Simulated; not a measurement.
Geometry relaxation of Ga$_{4}$AsP$_{3}$

Ga$_{4}$AsP$_{3}$ (8 atoms in the cell), computed with DFT PBE, scalar-relativistic, plane waves, PAW, no spin polarisation.

The structure was made by a generator, so it may or may not be a known phase. Figures and captions count atoms from 1; the log counts them from 0 in places.

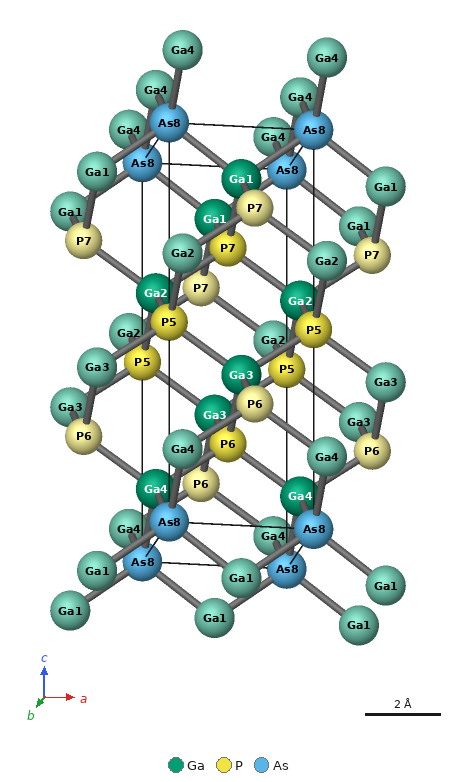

The starting structure (ball-and-stick view of the cell of the calculation, seen at an oblique angle; neighbours outside the cell are drawn fainter; atoms are numbered from 1 in the order of the input). An atom can appear more than once, as a periodic image. Near neighbours in the periodic cell (some may lie outside the picture): Ga has 2 As at 2.46 Å and 2 P at 2.39 Å; Ga has 4 P at 2.39 to 2.40 Å; P has 4 Ga at 2.39 to 2.40 Å; As has 4 Ga at 2.46 Å.

## Results in brief

- outcome: converged
- space group (tolerance 0.01 Å): P-4m2 (115)
- electrons treated: 82
- free energy: −22258.4847 eV
- Fermi energy: 6.991 eV
- gap on the k-point mesh: 1.16 eV
- pressure: 0.00 GPa
- final volume: 172.30 Å³
- largest force (length of the vector) at the end: 0.001 eV/Å
- final cell: a = 3.935 Å, b = 3.935 Å, c = 11.130 Å, α = 90.00°, β = 90.00°, γ = 90.00°
- hardware: 4 threads of Arm Neoverse V2, 24 GiB of memory available, shared host
- wall time: 25 s (CPU time 96 s)
- peak memory: 0.66 GiB

## Input
```yaml
crystal:
  lattice:
    - [3.9346742, 0.0, 0.0]
    - [0.0, 3.9346742, 0.0]
    - [0.0, 0.0, 11.1296025]
  atoms:
    - { symbol: Ga, position: [0.5, 0.0, 0.867964] }
    - { symbol: Ga, position: [0.0, 0.5, 0.622567] }
    - { symbol: Ga, position: [0.5, 0.0, 0.377433] }
    - { symbol: Ga, position: [0.0, 0.5, 0.132036] }
    - { symbol: P, position: [0.0, 0.0, 0.5] }
    - { symbol: P, position: [0.5, 0.5, 0.254658] }
    - { symbol: P, position: [0.5, 0.5, 0.745342] }
    - { symbol: As, position: [0.0, 0.0, 0.0] }
basis:
  ecutwfc: 420
kpoints:
  mp_grid: { grid: [8, 8, 4] }
hamiltonian:
  xc: pbe
scf:
  occupations: { method: fixed }
output:
  forces: true
  stress: true
  eigenvalues: true
relax:
  adjacent_minimum: "off"
  f_tol: 0.001
  max_steps: 60
  cell: { stress_tol: 0.01 }
```

Launch command:
```bash
dft run input.yaml --threads 4 --pin off --max-ram 8192MiB --backend cpu --events-out ev --progress --plain --runs-dir out
```

## Output
```
Engine: dft, aarch64-unknown-linux-gnu
Pseudopotentials: kind: paw
Pseudopotential: Ga, paw, valence charge 13, recommended cutoff 420 eV (normal), Ga.paw
Pseudopotential: P, paw, valence charge 5, recommended cutoff 420 eV (normal), P.paw
Pseudopotential: As, paw, valence charge 15, recommended cutoff 420 eV (normal), As.paw
Functional definition: PBE
  parameter kappa = 0.804
  parameter beta = 0.06672455060314922
  exchange = pbe_x(kappa = kappa, mu = beta*pi^2/3)
  correlation = pbe_c(beta = beta)
Crystal: 8 atoms, lattice volume = 172.305 Å³
Basis set: ecut = 420 eV, 3413 PW (Γ), exchange–correlation on 54×54×150 points (8 copies of the dense FFT grid, shifted against one another)
Bands: 50, of which v1, the nominal top of the filled ones, is band 41 counted from 1 (40 counted from 0)
Symmetry: 8 space group operations
Space group: P-4m2 (ITA 115), of the structure as read, at distance tolerance 5.6e-5 Å
k-points: 45 of 256 (time reversal used)
Non-local potential: Ga, projectors of the file, l = 0: 2, l = 1: 2, l = 2: 3, l = 3: 1
Non-local potential: P, projectors of the file, l = 0: 2, l = 1: 2, l = 2: 2
Non-local potential: As, projectors of the file, l = 0: 2, l = 1: 2, l = 2: 3, l = 3: 1
PAW form: soft (Blöchl's): semilocal exchange-correlation on the pseudo side does not see the compensation charge
PAW one-centre angular grid: Ga, 590 points (default); XC on 64 Gauss nodes
PAW one-centre angular grid: P, 110 points (default); XC on 64 Gauss nodes
PAW one-centre angular grid: As, 590 points (default); XC on 64 Gauss nodes
Initial density: superposition of atomic densities (neutral atoms: chi_scale 0, normalization atom), corrected by the library's trained network
Initial wavefunctions: pseudopotential atomic-orbital guess
Functional: x = pbe(κ = 0.804, μ = 0.2195149727645171), c = pbe(β = 0.06672455060314922)
SCF iter   1: F=—  HF=-22258.491399 eV  |F-HF|=—  |Δ(HF+E_count)|=         —  Δρ=1.52e-3  dr2=6.72e-3  ethr=1.77e-3  ⟨swp⟩=5.5  Hψ=7625  notcnv=0  defer=259
preconditioner: auto → Resta (q_TF=auto, 2.411 Å⁻¹)  ε∞=3.9  [insulator: Δε(μ)=1.161 eV  Ē_g=13.993 eV  n_scr=48 (ndim 8)  ℏωp=24.0 eV  f_vac=0.031  ε∞_Penn≈3.9]
SCF iter   2: F=—  HF=-22258.484621 eV  |F-HF|=—  |Δ(HF+E_count)|=   6.78e-3  Δρ=9.99e-4  dr2=2.08e-3  ethr=8.20e-6  ⟨swp⟩=2.9  Hψ=4557  notcnv=0  defer=315
SCF iter   3: F=—  HF=-22258.484484 eV  |F-HF|=—  |Δ(HF+E_count)|=   1.36e-4  Δρ=4.40e-4  dr2=5.77e-4  ethr=2.53e-6  ⟨swp⟩=2.0  Hψ=3806  notcnv=0  defer=313
SCF iter   4: F=—  HF=-22258.484641 eV  |F-HF|=—  |Δ(HF+E_count)|=   1.56e-4  Δρ=1.71e-4  dr2=6.42e-5  ethr=7.04e-7  ⟨swp⟩=2.0  Hψ=2878  notcnv=0  defer=315
SCF iter   5: F=—  HF=-22258.484721 eV  |F-HF|=—  |Δ(HF+E_count)|=   7.96e-5  Δρ=4.31e-5  dr2=5.00e-6  ethr=7.83e-8  ⟨swp⟩=2.0  Hψ=3722  notcnv=0  defer=289
SCF iter   6: F=—  HF=-22258.484729 eV  |F-HF|=—  |Δ(HF+E_count)|=   8.35e-6  Δρ=1.20e-5  dr2=7.93e-7  ethr=6.10e-9  ⟨swp⟩=2.3  Hψ=3973  notcnv=0  defer=297
SCF iter   7: F=-22258.484729 eV  HF=-22258.484729 eV  |F-HF|=3.35e-8  |Δ(HF+E_count)|=   1.56e-7  Δρ=4.18e-6  dr2=2.43e-8  ethr=1.22e-10  ⟨swp⟩=12.9  Hψ=14058  notcnv=0
SCF 1 converged in 7 iterations: F = -22258.484729 eV  dr2 = 2.43e-8
  greatest PAW one-centre occupation: 0.999 electrons in one spin orbital (limit 2), on the As atom at site 7 (counted from 0), in its partial waves of l = 2
relax step   1: F+E_penalty+E_count = -22258.48472913 eV  Δ(F+E_penalty+E_count) = +0.000e0 eV  max|allowed force component| = 5.850e-4 eV/Å  Δτ_max = 0.0000 Å  P = -0.002 GPa  Ω = 172.305 Å³  (7 SCF iters, dr2 threshold 1.00e-7 eV, accepted)
Initial density: handed on by an earlier stage of this run
Initial wavefunctions: pseudopotential atomic-orbital guess (no wavefunctions were taken with the density)
iter 1 solved again at ethr=4.48e-7 eV; its pass at ethr=3.10e-3 eV (dr2=3.67e-4 eV) is discarded
SCF iter   1: F=—  HF=-22258.484709 eV  |F-HF|=—  |Δ(HF+E_count)|=         —  Δρ=4.04e-6  dr2=2.28e-8  ethr=4.48e-7  ⟨swp⟩=3.1  Hψ=12699  notcnv=0  defer=314
eigensolver tolerance schedule: the retry pair's looser diagonalisation over-reported the residual by 16105.35 of it (diagonalisation noise at an unbounded share of the residual, at the tolerance the schedule requests for it); recorded, not acted on — ethr = c·dr2/N_el stays at c = 1.0e-1
preconditioner: auto → Resta (q_TF=auto, 2.411 Å⁻¹)  ε∞=3.9  [insulator: Δε(μ)=1.165 eV  Ē_g=13.987 eV  n_scr=48 (ndim 8)  ℏωp=24.0 eV  f_vac=0.024  ε∞_Penn≈3.9]
SCF iter   2: F=—  HF=-22258.484729 eV  |F-HF|=—  |Δ(HF+E_count)|=   1.96e-5  Δρ=2.72e-6  dr2=9.61e-9  ethr=2.78e-11  ⟨swp⟩=3.9  Hψ=5752  notcnv=0  defer=294
SCF iter   3: F=—  HF=-22258.484729 eV  |F-HF|=—  |Δ(HF+E_count)|=   1.68e-8  Δρ=1.49e-6  dr2=3.07e-9  ethr=1.17e-11  ⟨swp⟩=2.0  Hψ=3714  notcnv=0  defer=294
SCF iter   4: F=—  HF=-22258.484729 eV  |F-HF|=—  |Δ(HF+E_count)|=   8.48e-9  Δρ=6.63e-7  dr2=7.99e-10  ethr=3.75e-12  ⟨swp⟩=2.0  Hψ=3714  notcnv=0  defer=294
SCF iter   5: F=—  HF=-22258.484729 eV  |F-HF|=—  |Δ(HF+E_count)|=   3.23e-9  Δρ=2.20e-7  dr2=1.00e-10  ethr=1.00e-12  ⟨swp⟩=2.8  Hψ=4218  notcnv=0  defer=294
SCF iter   6: F=—  HF=-22258.484729 eV  |F-HF|=—  |Δ(HF+E_count)|=  4.37e-11  Δρ=9.67e-8  dr2=1.91e-11  ethr=1.00e-12  ⟨swp⟩=2.5  Hψ=3749  notcnv=0  defer=294
SCF iter   7: F=-22258.484729 eV  HF=-22258.484729 eV  |F-HF|=7.28e-12  |Δ(HF+E_count)|=    0.00e0  Δρ=4.98e-8  dr2=2.26e-12  ethr=1.00e-12  ⟨swp⟩=14.3  Hψ=14008  notcnv=0
SCF 2 converged in 7 iterations: F = -22258.484729 eV  dr2 = 2.26e-12
relax step   2: F+E_penalty+E_count = -22258.48472915 eV  Δ(F+E_penalty+E_count) = -2.398e-8 eV  max|allowed force component| = 5.935e-4 eV/Å  Δτ_max = 0.0000 Å  P = -0.001 GPa  Ω = 172.305 Å³  stress off target by 2.95e-3 GPa  SCF on the basis re-selected at this cell (its energy is not comparable with the rows above)  (7 SCF iters)
```

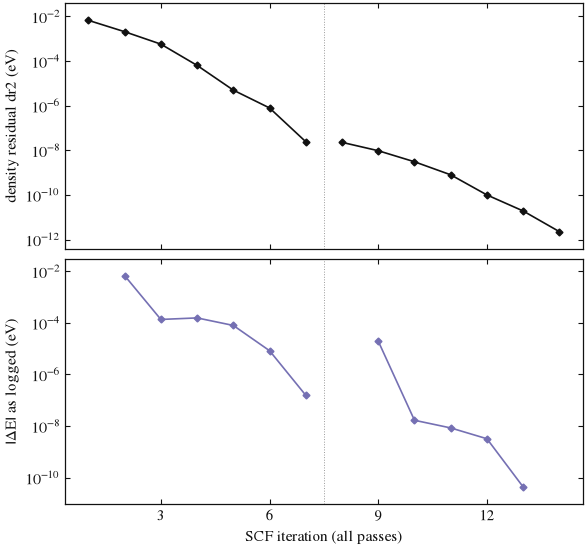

Convergence of the self-consistent field: density residual dr2 and size of the energy change against the SCF iteration. The dotted lines part the SCF passes of the relaxation: geometry steps, rejected trials and re-solves on a re-selected basis. The passes take 7 and 7 iterations.

```
basis re-selected at this cell: Δ(F+E_penalty+E_count) = -2.398e-8 eV, ΔP = +0.000 GPa vs the last step (what re-selecting the basis moved, of the pressure what is left beyond the Pulay correction that the steps carried, after the strain that the cell walked since its last selection, with what the two solves' SCF thresholds leave and, on support functions, any second-order correction that the steps lacked; it is no measure of the basis error at this ecutwfc). This SCF's stress stands 2.95e-3 GPa from its target on what of the cell is left free (relax.cell.stress_tol is 1.00e-2 GPa) and its largest allowed force component is 5.93e-4 eV/Å (relax.f_tol is 1.00e-3 eV/Å): within both
SCF converged after 7 iterations
Free energy (F): -22258.484729 eV
Harris-Foulkes:  -22258.484729 eV  (|F-HF|=7.28e-12)
Internal energy: -22258.484729 eV  (E = F + TS)
E sigma→0 (E₀):  -22258.484729 eV
Fermi energy:    6.990683 eV
--- Per-component energies (eV) ---
  E_band       = -519.529674
  E_kinetic    = 774.189784
  E_local      = -11214.237183  (includes V_loc(G=0)·N_el)
  E_nonlocal   = 1130.667738
  E_hartree    = 5359.866006
  E_xc         = -538.681370
  E_vxc        = -491.766596  (∫ρ·V_xc dr)
  E_paw        = -11500.172758  (= ΣΔE_a)
  E_vpaw       = -1438.114860  (= ΣTr[D̂ρ^β])
  E_aug_tail   = -0.000415  (compensation charges beyond the density's cutoff)
  E_ewald      = -6270.116530
  E_smearing   = -0.000000  (= −TS)
  E_closure    = -0.000000  (closes the sum)
  Σ components = -22258.484729   (vs F -22258.484729, Δ=0.00e0)
--- Forces (eV/Å), atoms counted from 1 ---
  atom   1  Ga     0.00000000     0.00000000    -0.00059347
  atom   2  Ga     0.00000000     0.00000000    -0.00012440
  atom   3  Ga     0.00000000     0.00000000     0.00012440
  atom   4  Ga     0.00000000     0.00000000     0.00059347
  atom   5  P     -0.00000000    -0.00000000     0.00000000
  atom   6  P     -0.00000000    -0.00000000    -0.00010637
  atom   7  P     -0.00000000    -0.00000000     0.00010637
  atom   8  As    -0.00000000    -0.00000000     0.00000000
  max |Σ_I F_I| component: 8.03e-17 eV/Å
--- Stress (GPa, compression-positive) ---
       -0.002950       0.000000       0.000000
        0.000000      -0.002950       0.000000
        0.000000       0.000000       0.001853
  P = ⅓ Tr σ = -0.0013 GPa (-0.013 kbar)
--- Band table (eV; the first three rows and the last of 45) ---
  k-point 0: bands = ["-27.8648", "-27.8648", "-27.8591", "-27.8583", "-27.8493", "-7.7003", "-7.6540", "-7.6414", "-7.6027", "-7.6027", "-7.5866", "-7.5747", "-7.5747", "-7.5507", "-7.5507", "-7.5503", "-7.5341", "-7.5270", "-7.5270", "-7.5172", "-7.5073", "-7.5032", "-7.4936", "-7.4849", "-7.4801", "-5.3521", "-4.4449", "-4.3224", "-2.6444", "0.3456", "3.1489", "3.2427", "4.3461", "4.3461", "5.2127", "5.2127", "5.4921", "5.4921", "6.9456", "6.9907", "6.9907", "8.1556", "8.6164", "8.6687", "9.0180", "9.2738", "10.4012", "10.5347", "10.8066", "10.8066"]
  k-point 1: bands = ["-27.8648", "-27.8648", "-27.8591", "-27.8583", "-27.8493", "-7.6985", "-7.6649", "-7.6282", "-7.6021", "-7.6021", "-7.5909", "-7.5767", "-7.5767", "-7.5501", "-7.5483", "-7.5483", "-7.5344", "-7.5280", "-7.5280", "-7.5172", "-7.5074", "-7.5029", "-7.4936", "-7.4847", "-7.4802", "-5.2898", "-4.7946", "-3.8908", "-2.8579", "0.6341", "2.2168", "4.2203", "4.3990", "4.3990", "4.9410", "4.9410", "5.8417", "5.8417", "6.2902", "6.8168", "6.8168", "8.5185", "8.7108", "8.7923", "9.0262", "9.5443", "10.0009", "10.5175", "10.7011", "11.0612"]
  k-point 2: bands = ["-27.8648", "-27.8648", "-27.8591", "-27.8583", "-27.8493", "-7.6961", "-7.6720", "-7.6169", "-7.6015", "-7.6015", "-7.5978", "-7.5785", "-7.5785", "-7.5499", "-7.5460", "-7.5460", "-7.5348", "-7.5292", "-7.5292", "-7.5171", "-7.5075", "-7.5027", "-7.4936", "-7.4845", "-7.4803", "-5.1371", "-5.0624", "-3.4454", "-3.2508", "1.3159", "1.3433", "4.4898", "4.4898", "4.7426", "4.7426", "5.2043", "5.3286", "6.2088", "6.2088", "6.5165", "6.5165", "8.5230", "8.6030", "9.3784", "9.4534", "9.4774", "9.7978", "10.2613", "10.3925", "11.6702"]
  k-point 44: bands = ["-27.8652", "-27.8652", "-27.8572", "-27.8564", "-27.8500", "-7.7055", "-7.6912", "-7.6837", "-7.6750", "-7.5644", "-7.5552", "-7.5552", "-7.5439", "-7.5439", "-7.5410", "-7.5400", "-7.5348", "-7.5225", "-7.5225", "-7.5191", "-7.5191", "-7.5015", "-7.5015", "-7.4768", "-7.4768", "-2.8704", "-2.5411", "-2.5385", "-2.5270", "0.3538", "0.3538", "0.5003", "0.5003", "3.8843", "3.8843", "3.9344", "3.9512", "3.9940", "3.9940", "4.0335", "4.1482", "9.5037", "9.6852", "9.7328", "9.8225", "9.8225", "9.8406", "9.8406", "9.8981", "15.0524"]
--- Relaxed structure (1 steps of the walk, 1 accepted, 1 SCFs on fresh bases) ---
  F+E_penalty+E_count = -22258.48472915 eV   max|allowed force component| = 5.935e-4 eV/Å   (the final SCF, on the basis selected at the relaxed cell)
  cell:  # Å, volume = 172.3047 Å³
    - [3.9346742, 0.0, 0.0]
    - [0.0, 3.9346742, 0.0]
    - [0.0, 0.0, 11.1296025]
  atoms:
    - { symbol: Ga, position: [0.49999999999999994, 0.0, 0.867964] }
    - { symbol: Ga, position: [0.0, 0.49999999999999994, 0.622567] }
    - { symbol: Ga, position: [0.49999999999999994, 0.0, 0.377433] }
    - { symbol: Ga, position: [0.0, 0.49999999999999994, 0.132036] }
    - { symbol: P, position: [0.0, 0.0, 0.5] }
    - { symbol: P, position: [0.49999999999999994, 0.49999999999999994, 0.254658] }
    - { symbol: P, position: [0.49999999999999994, 0.49999999999999994, 0.745342] }
    - { symbol: As, position: [0.0, 0.0, 0.0] }
```

## Trajectory as extended XYZ (Å, eV, eV/Å), 2 frames, from step=1 to step=2
```
8
Lattice="3.9347 0.0000 0.0000 0.0000 3.9347 0.0000 0.0000 0.0000 11.1296" Properties=species:S:1:pos:R:3:forces:R:3 step=1 energy=-22258.48473 pressure_GPa=-0.00
Ga    1.9673    0.0000    9.6601    0.0000   0.0000  -0.0006
Ga    0.0000    1.9673    6.9289    0.0000   0.0000  -0.0001
Ga    1.9673    0.0000    4.2007    0.0000   0.0000   0.0001
Ga    0.0000    1.9673    1.4695    0.0000   0.0000   0.0006
P     0.0000    0.0000    5.5648    0.0000   0.0000   0.0000
P     1.9673    1.9673    2.8342    0.0000   0.0000  -0.0001
P     1.9673    1.9673    8.2954    0.0000   0.0000   0.0001
As    0.0000    0.0000    0.0000    0.0000   0.0000   0.0000
8
Lattice="3.9347 0.0000 0.0000 0.0000 3.9347 0.0000 0.0000 0.0000 11.1296" Properties=species:S:1:pos:R:3:forces:R:3 step=2 energy=-22258.48473 pressure_GPa=-0.00
Ga    1.9673    0.0000    9.6601    0.0000   0.0000  -0.0006
Ga    0.0000    1.9673    6.9289    0.0000   0.0000  -0.0001
Ga    1.9673    0.0000    4.2007    0.0000   0.0000   0.0001
Ga    0.0000    1.9673    1.4695    0.0000   0.0000   0.0006
P     0.0000    0.0000    5.5648    0.0000   0.0000   0.0000
P     1.9673    1.9673    2.8342    0.0000   0.0000  -0.0001
P     1.9673    1.9673    8.2954    0.0000   0.0000   0.0001
As    0.0000    0.0000    0.0000    0.0000   0.0000   0.0000
```

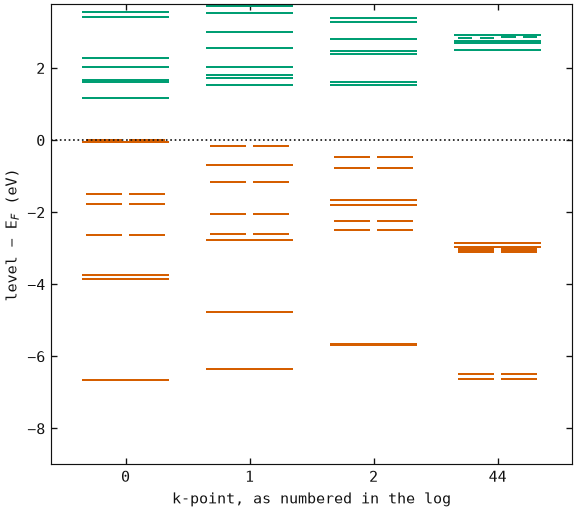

Kohn–Sham levels near the Fermi level (dotted) at the few k-points that the log prints; levels within 0.02 eV of each other stand side by side. Among these points the highest filled and lowest empty levels are 1.16 eV apart, which is the gap on the mesh.
